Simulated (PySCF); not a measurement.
**CH5NSi: geometry relaxation**

System: CH5NSi.
Method: PBE0-D3(BJ)/def2-SVP geometry optimisation, gas phase (PySCF 2.14.0).

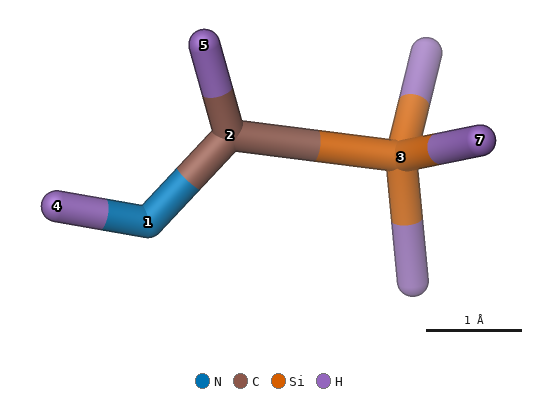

**Figure 1.** The starting structure (stick view, seen at a tilt; atoms are numbered from 1 in the order of the input). Bond lengths as drawn: C–H 1.10 Å, C–N 1.27 Å, C–Si 1.91 Å, H–N 1.04 Å and H–Si 1.44 to 1.46 Å.

Input:
```
{"job": {"xc": "PBE0", "basis": "def2-SVP", "d3": "d3bj", "grid": 1, "shake": 0.01, "kind": "geom"}, "charge": 0, "multiplicity": 1}
N      1.564370    -0.181750    -0.678000
C      0.727310     0.143140     0.225980
Si    -1.147200    -0.101790    -0.055980
H      2.566510    -0.000070    -0.481020
H      1.051330     0.551900     1.189780
H     -1.607850    -0.995180     1.004970
H     -1.755560     1.207730     0.122170
H     -1.343770    -0.643120    -1.380390
```

The first line tells a small driver script what to run in PySCF; the rest is the geometry in Å.

Run on 1 CPU thread, shared host.

Launched with:
```bash
OMP_NUM_THREADS=1 python <driver script> task.json out
```

The program's output:
```
step   0  E = -384.91360960  max force = 0.025491
step   1  E = -384.91693603  max force = 0.009157
step   2  E = -384.91723446  max force = 0.004013
step   3  E = -384.91747513  max force = 0.002273
step   4  E = -384.91749428  max force = 0.000375
step   5  E = -384.91749616  max force = 0.000881
step   6  E = -384.91749937  max force = 0.000143
optimisation converged
```

Trajectory as extended XYZ (Å, eV, eV/Å), 7 frames, from step=0 to step=6:
```
8
Properties=species:S:1:pos:R:3:forces:R:3 step=0 energy=-10474.03282
N     1.5644   -0.1817   -0.6780   -0.0759  -0.0280  -0.4964
C     0.7273    0.1431    0.2260    0.3640  -0.3092  -0.5049
Si   -1.1472   -0.1018   -0.0560    1.3108   0.1201   0.4173
H     2.5665   -0.0001   -0.4810   -0.5733   0.0164   0.4342
H     1.0513    0.5519    1.1898    0.0967   0.3034   0.5108
H    -1.6079   -0.9952    1.0050   -0.3700  -0.4234   0.3986
H    -1.7556    1.2077    0.1222   -0.4905   0.6581   0.0343
H    -1.3438   -0.6431   -1.3804   -0.2619  -0.3374  -0.7938
8
Properties=species:S:1:pos:R:3:forces:R:3 step=1 energy=-10474.12333
N     1.5879   -0.4426   -0.5640   -0.4709   0.0406   0.1413
C     0.7559    0.1122    0.2313    0.2556  -0.1618  -0.0097
Si   -1.1036    0.0778   -0.1448    0.0412  -0.0731  -0.0041
H     2.5297   -0.4446   -0.1636    0.1881   0.1428   0.0273
H     1.0682    0.5428    1.2124   -0.0176  -0.0227  -0.1067
H    -1.7225   -0.8147    0.8879   -0.0285   0.0332  -0.0303
H    -1.7205    1.4328   -0.0054    0.0395   0.0154  -0.0041
H    -1.3414   -0.4774   -1.5057   -0.0075   0.0256  -0.0137
8
Properties=species:S:1:pos:R:3:forces:R:3 step=2 energy=-10474.13145
N     1.5674   -0.4691   -0.5481    0.0936   0.2064  -0.0846
C     0.7527    0.0798    0.2608   -0.0830  -0.0681   0.0220
Si   -1.1002    0.0643   -0.1398   -0.0348  -0.1352   0.1024
H     2.5332   -0.3727   -0.2095    0.0111  -0.1382   0.0587
H     1.0743    0.5347    1.2241    0.0286   0.0782  -0.0712
H    -1.7649   -0.8026    0.8838   -0.0652   0.0148  -0.0182
H    -1.6796    1.4373   -0.0189    0.0360   0.0224  -0.0062
H    -1.3291   -0.4855   -1.5045    0.0137   0.0198  -0.0030
8
Properties=species:S:1:pos:R:3:forces:R:3 step=3 energy=-10474.13800
N     1.5774   -0.4520   -0.5553    0.1169  -0.0273  -0.0500
C     0.7520    0.0741    0.2566   -0.0476   0.0502   0.0341
Si   -1.1037    0.0531   -0.1340   -0.0118  -0.0530   0.0277
H     2.5398   -0.3748   -0.1979   -0.0539  -0.0085  -0.0246
H     1.0748    0.5428    1.2112   -0.0047   0.0132   0.0288
H    -1.7884   -0.8052    0.8834   -0.0168   0.0074  -0.0097
H    -1.6640    1.4343   -0.0136    0.0132   0.0156  -0.0027
H    -1.3342   -0.4863   -1.5024    0.0048   0.0023  -0.0036
8
Properties=species:S:1:pos:R:3:forces:R:3 step=4 energy=-10474.13852
N     1.5765   -0.4473   -0.5569    0.0159  -0.0050   0.0087
C     0.7521    0.0739    0.2610   -0.0157   0.0025  -0.0193
Si   -1.1036    0.0471   -0.1311   -0.0047  -0.0048   0.0127
H     2.5395   -0.3695   -0.2052   -0.0032   0.0118  -0.0029
H     1.0740    0.5453    1.2155    0.0063  -0.0095   0.0059
H    -1.8009   -0.8063    0.8815   -0.0027   0.0030  -0.0029
H    -1.6554    1.4327   -0.0152    0.0002   0.0044  -0.0027
H    -1.3285   -0.4898   -1.5016    0.0039  -0.0022   0.0006
8
Properties=species:S:1:pos:R:3:forces:R:3 step=5 energy=-10474.13857
N     1.5817   -0.4451   -0.5569   -0.0453   0.0130  -0.0046
C     0.7513    0.0700    0.2594    0.0336  -0.0057   0.0052
Si   -1.1053    0.0434   -0.1298    0.0071   0.0016  -0.0128
H     2.5431   -0.3577   -0.2041    0.0062   0.0029   0.0095
H     1.0718    0.5416    1.2146   -0.0064  -0.0039   0.0031
H    -1.8088   -0.8053    0.8820    0.0056   0.0008   0.0023
H    -1.6505    1.4323   -0.0167    0.0016  -0.0040  -0.0020
H    -1.3297   -0.4931   -1.5004   -0.0024  -0.0047  -0.0006
8
Properties=species:S:1:pos:R:3:forces:R:3 step=6 energy=-10474.13866
N     1.5799   -0.4422   -0.5575   -0.0059   0.0074  -0.0027
C     0.7512    0.0709    0.2613    0.0011  -0.0005   0.0044
Si   -1.1045    0.0427   -0.1303    0.0007   0.0053  -0.0054
H     2.5416   -0.3558   -0.2050    0.0060   0.0003   0.0011
H     1.0716    0.5404    1.2175   -0.0023  -0.0059   0.0015
H    -1.8079   -0.8059    0.8815    0.0020  -0.0001   0.0028
H    -1.6509    1.4312   -0.0187   -0.0014  -0.0027  -0.0026
H    -1.3273   -0.4952   -1.5008   -0.0002  -0.0037   0.0009
```

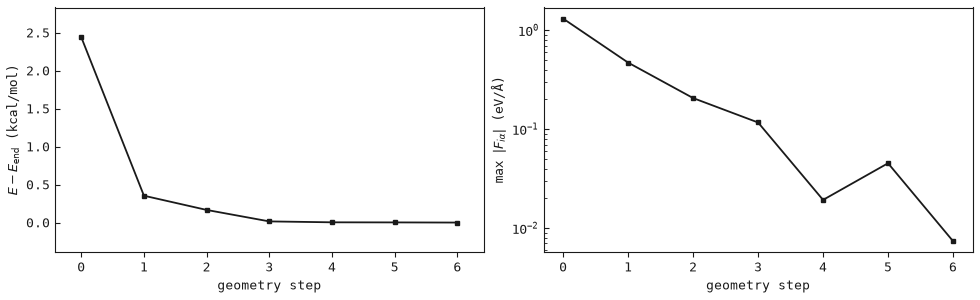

**Figure 2.** Progress of the relaxation, step by step (steps are counted from 0).

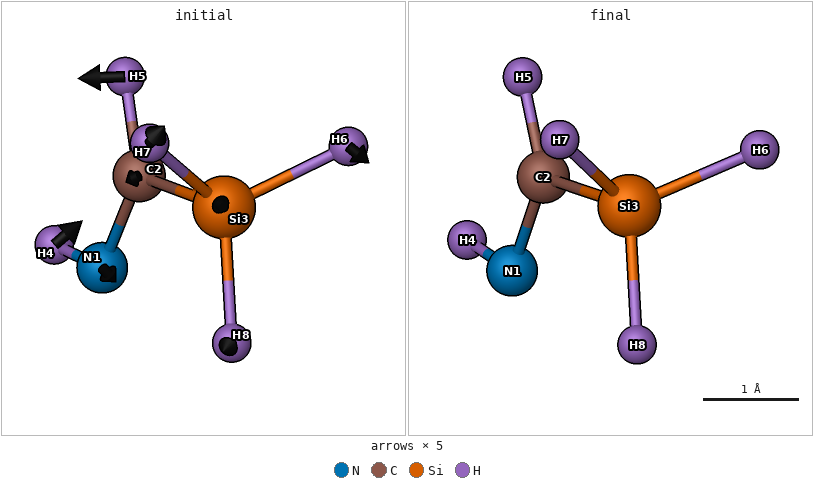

**Figure 3.** Before (left) and after (right) the relaxation, at one scale (ball-and-stick view, seen at a tilt). The black arrows give the displacements, magnified 5 times. The energy falls by 2.44 kcal/mol in 6 geometry steps. The largest force component goes from 1.3 to 0.0074 eV/Å. The atom that moves furthest after the best rigid fit is H5 (0.10 Å). By element the largest moves are H 0.10 Å, N 0.05 Å, Si 0.04 Å, C 0.04 Å. Distances before and after: Si3–H8 1.444 → 1.489 Å, Si3–H7 1.455 → 1.496 Å, Si3–H6 1.461 → 1.496 Å, C2–H5 1.096 → 1.112 Å. Among the angles that change: C2–N1–H4 117.1° → 110.8°, C2–Si3–H6 106.3° → 109.2°, H6–Si3–H8 113.2° → 110.3°. (Atoms are counted from 1 in the order of the input.)

Key numbers:

| quantity | value |
| --- | --- |
| outcome | converged |
| total energy | −384.917499 hartree |
| dipole moment | 1.76 D |
| point group | C1 |
| wall time | 9.7 s |
| peak memory | 0.3 GiB |

Hardware used: one thread of Arm Neoverse V1. The machine was shared with other jobs.
